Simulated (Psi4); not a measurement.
# HSE06/def2-SVP run of C4H10O (1-methoxypropane)

What is the vertical ionisation energy of C4H10O (1-methoxypropane) at HSE06/def2-SVP? 

The results are computed with Psi4 1.11.

2 further runs of the same task are left out: 1 that didn't finish, 1 set aside as unsound or not needed.

## (1) The structure to begin with

C4H10O: 15 atoms, total charge 0, spin state singlet. As SMILES, `CCCOC`. The coordinates come from a PBE0-D4/def2-TZVP relaxation. This is one conformer, not always the lowest.

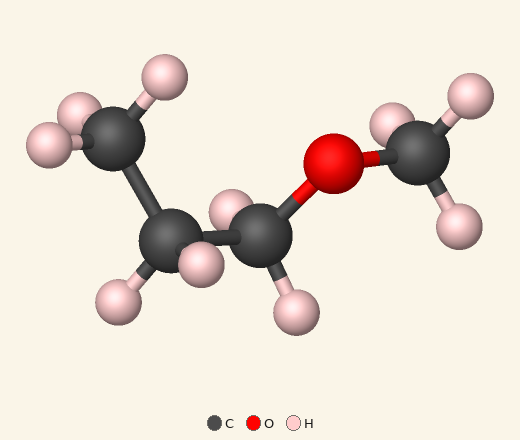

The structure, seen from a chosen angle (carbon dark grey, oxygen red, hydrogen pink).

## (2) Energy and gradient at HSE06/def2-SVP

c4h10o.xyz reads:

```xyz
15
C4H10O
C     -1.590400    -0.737100    -1.038200
C     -0.374800    -1.300100    -0.322500
C      0.668700    -0.252100    -0.013200
O      0.125100     0.699600     0.865900
C      1.027900     1.722200     1.172200
H     -1.307900    -0.284600    -1.993300
H     -2.325800    -1.517900    -1.244000
H     -2.072400     0.033100    -0.434200
H      0.098500    -2.077200    -0.931700
H     -0.676600    -1.776600     0.615800
H      1.557900    -0.717300     0.440900
H      0.998400     0.242400    -0.942500
H      0.529400     2.412500     1.853400
H      1.931600     1.331000     1.661600
H      1.336500     2.272200     0.271500
```

c4h10o_ase.py reads:

```python
import numpy as np
from ase.calculators.psi4 import Psi4
from ase.io import read

atoms = read('c4h10o.xyz')
calc = Psi4(atoms=atoms, method='hse06', basis='def2-SVP', memory='1600MB', num_threads=1, charge=0, multiplicity=1, label='psi4-calc')
calc.psi4.set_options({'puream': True, 'e_convergence': 1e-09, 'd_convergence': 1e-08, 'scf_type': 'pk', 'dft_radial_points': 99, 'dft_spherical_points': 590})
atoms.calc = calc

forces = atoms.get_forces()
print(f'energy: {atoms.get_potential_energy():.6f} eV')
print('forces / eV A^-1')
print(np.round(forces, 5))
```

Run with:

```sh
$ python c4h10o_ase.py
```

psi4-calc.dat:

```text
[...]
  Running in c1 symmetry.
[...]
  Nuclear repulsion =  192.703048755829911
[...]
  Multiplicity = 1
[...]
  Nalpha       = 21
  Nbeta        = 21
[...]
    Number of basis functions: 120
[...]
   @RKS iter   1:  -232.82735033956681   -1.74994e-01   7.06184e-03 DIIS/ADIIS
[...]
   @RKS iter  11:  -233.22481800169240   -2.28226e-11   5.51807e-09 DIIS
[...]
    Orbital Energies [Eh]
    ---------------------
    Doubly Occupied:
       1A    -19.191564     2A    -10.255979     3A    -10.255827
       4A    -10.209783     5A    -10.199741     6A     -1.036618
       7A     -0.784061     8A     -0.698562     9A     -0.643660
      10A     -0.575898    11A     -0.492229    12A     -0.479931
      13A     -0.456131    14A     -0.424585    15A     -0.404911
      16A     -0.387291    17A     -0.348562    18A     -0.334453
      19A     -0.330264    20A     -0.308659    21A     -0.250443
[...]
  @RKS Final Energy:  -233.22481800169240
   => Energetics <=
    Nuclear Repulsion Energy =            192.7030487558299114
    One-Electron Energy =                -696.7567415030862321
    Two-Electron Energy =                 297.1190419733356975
    DFT Exchange-Correlation Energy =     -26.2901672277717395
    Empirical Dispersion Energy =           0.0000000000000000
    VV10 Nonlocal Energy =                  0.0000000000000000
    Total Energy =                       -233.2248180016923698
[...]
 Multipole Moments:
 ------------------------------------------------------------------------------------
     Multipole            Electronic (a.u.)      Nuclear  (a.u.)        Total (a.u.)
 ------------------------------------------------------------------------------------
 L = 1.  Multiply by 2.5417464519 to convert [e a0] to [Debye]
 Dipole X            :          0.2118483            0.2117323            0.4235806
 Dipole Y            :          0.6516248           -0.6186002            0.0330247
 Dipole Z            :          1.8711754           -2.0120321           -0.1408567
 Magnitude           :                                                    0.4476067
[...]
  -Total Gradient:
     Atom            X                  Y                   Z
    ------   -----------------  -----------------  -----------------
       1       -0.003325018133     0.002610727885    -0.002073297788
       2        0.000838857337    -0.004883256570     0.002622335860
       3        0.007188867130    -0.002625971057    -0.005871324196
       4       -0.003946992969    -0.000514870441     0.001567894519
       5        0.007613921787     0.007439031236     0.001888213471
       6       -0.001106689791    -0.002326728531     0.004868461442
       7        0.003975371082     0.003819244309     0.001212050450
       8        0.002155417843    -0.004223776199    -0.003297620135
       9       -0.002214743871     0.004121197395     0.002795176448
      10        0.001197111085     0.002324911743    -0.004710144826
      11       -0.004854667648     0.002561756165    -0.001596510205
      12       -0.002269819415    -0.001736539554     0.004806351241
[...]
```

Standard output:

```text
energy: -6346.370553 eV
forces / eV A^-1
[[ 0.17098 -0.13425  0.10661]
 [-0.04314  0.25111 -0.13485]
 [-0.36967  0.13503  0.30192]
 [ 0.20296  0.02648 -0.08062]
 [-0.39152 -0.38253 -0.0971 ]
 [ 0.05691  0.11965 -0.25035]
 [-0.20442 -0.19639 -0.06233]
 [-0.11084  0.2172   0.16957]
 [ 0.11389 -0.21192 -0.14373]
 [-0.06156 -0.11955  0.24221]
 [ 0.24964 -0.13173  0.0821 ]
 [ 0.11672  0.0893  -0.24715]
 [-0.10374  0.21635  0.19163]
 [ 0.25925 -0.05644  0.13163]
 [ 0.11369  0.17765 -0.20926]]
```

Run time: 3 min. Hardware: 1 thread of Intel Xeon Platinum 8259CL at 2.50GHz (Skylake/Cascade Lake), shared host; peak memory 0.99 GiB.

## (3) The doublet cation: the energy at UHSE06/def2-SVP

calc.dat reads:

```
memory 1.6 GB

molecule {
  1 2
  C     -1.590400    -0.737100    -1.038200
  C     -0.374800    -1.300100    -0.322500
  C      0.668700    -0.252100    -0.013200
  O      0.125100     0.699600     0.865900
  C      1.027900     1.722200     1.172200
  H     -1.307900    -0.284600    -1.993300
  H     -2.325800    -1.517900    -1.244000
  H     -2.072400     0.033100    -0.434200
  H      0.098500    -2.077200    -0.931700
  H     -0.676600    -1.776600     0.615800
  H      1.557900    -0.717300     0.440900
  H      0.998400     0.242400    -0.942500
  H      0.529400     2.412500     1.853400
  H      1.931600     1.331000     1.661600
  H      1.336500     2.272200     0.271500
  units angstrom
  symmetry c1
  no_reorient
  no_com
}

set {
  basis def2-SVP
  reference uks
  puream true
  e_convergence 1e-09
  d_convergence 1e-08
  scf_type pk
  dft_radial_points 99
  dft_spherical_points 590
  maxiter 100
}

energy_value, wavefunction = energy('hse06', return_wfn=True)
oeprop(wavefunction, 'WIBERG_LOWDIN_INDICES', 'MULLIKEN_CHARGES', 'DIPOLE', title='HSE06')
```

Run with:

```sh
$ psi4 calc.dat calc.out -n 1
```

calc.out, cut to the lines that bear on the results:

```text
[...]
  Running in c1 symmetry.
[...]
  Nuclear repulsion =  192.703048755829911
[...]
  Multiplicity = 2
[...]
  Nalpha       = 21
  Nbeta        = 20
[...]
    Number of basis functions: 120
[...]
   @UKS iter   1:  -232.56372211081145    8.86343e-02   6.35040e-03 DIIS/ADIIS
[...]
   @UKS iter  17:  -232.87272158734262   -6.39488e-12   6.34972e-09 DIIS
[...]
   @S^2 Observed:                7.544031222E-01
[...]
  @UKS Final Energy:  -232.87272158734262
   => Energetics <=
    Nuclear Repulsion Energy =            192.7030487558299114
    One-Electron Energy =                -686.7070165014566783
    Two-Electron Energy =                 287.1282394662259776
    DFT Exchange-Correlation Energy =     -25.9969933079418354
    Empirical Dispersion Energy =           0.0000000000000000
    VV10 Nonlocal Energy =                  0.0000000000000000
    Total Energy =                       -232.8727215873426246
[...]
 Multipole Moments:
 ------------------------------------------------------------------------------------
     Multipole            Electronic (a.u.)      Nuclear  (a.u.)        Total (a.u.)
 ------------------------------------------------------------------------------------
 L = 1.  Multiply by 2.5417464519 to convert [e a0] to [Debye]
 Dipole X            :          2.4089621           -1.0227198            1.3862423
 Dipole Y            :         -3.0641552            3.9907236            0.9265684
 Dipole Z            :         -8.8142756            9.4760317            0.6617560
 Magnitude           :                                                    1.7939113
[...]
  Mulliken Charges: (a.u.)
   Center  Symbol    Alpha    Beta     Spin     Total
       1     C     3.06012  3.03462  0.02550 -0.09474
       2     C     3.06267  3.05964  0.00303 -0.12231
       3     C     2.97314  2.99809 -0.02495  0.02877
       4     O     4.38211  3.69878  0.68333 -0.08088
       5     C     2.96439  2.99205 -0.02766  0.04355
       6     H     0.46532  0.46612 -0.00080  0.06855
       7     H     0.44670  0.44818 -0.00149  0.10512
       8     H     0.46718  0.46118  0.00600  0.07164
       9     H     0.44931  0.44763  0.00168  0.10306
      10     H     0.45153  0.44570  0.00584  0.10277
      11     H     0.46624  0.36876  0.09748  0.16499
[...]
```

Run time: 5.2 min. Hardware: 1 thread of Intel Xeon Platinum 8259CL at 2.50GHz (Skylake/Cascade Lake), shared host; peak memory 0.99 GiB.

## (4) Summary of results

At HSE06/def2-SVP:

```
                                          quantity          value
                      singlet C4H10O: total energy  -233.22482 Eh
                     singlet C4H10O: dipole moment         1.14 D
                       singlet C4H10O: HOMO energy       -6.81 eV
                       singlet C4H10O: LUMO energy        1.51 eV
                     singlet C4H10O: HOMO–LUMO gap        8.32 eV
          singlet C4H10O: largest force on an atom     0.556 eV/Å
                      doublet cation: total energy  -232.87272 Eh
doublet cation: HOMO energy (highest over α and β)      -13.75 eV
 doublet cation: LUMO energy (lowest over α and β)      -12.30 eV
                              doublet cation: ⟨S²⟩          0.754
vertical ionisation energy (to the doublet cation)       9.581 eV
```

**Reading.** The vertical ionisation energy comes to 9.58 eV (221 kcal/mol). The largest force (singlet C4H10O) is 0.56 eV/Å: the shape isn't a stationary point for this species at this level. The negative HOMO energy of the first species, 6.81 eV, lies 2.77 eV below that difference. Mulliken charges (doublet cation) run from -0.12 on C2 to +0.16 on H11; they depend strongly on the basis.
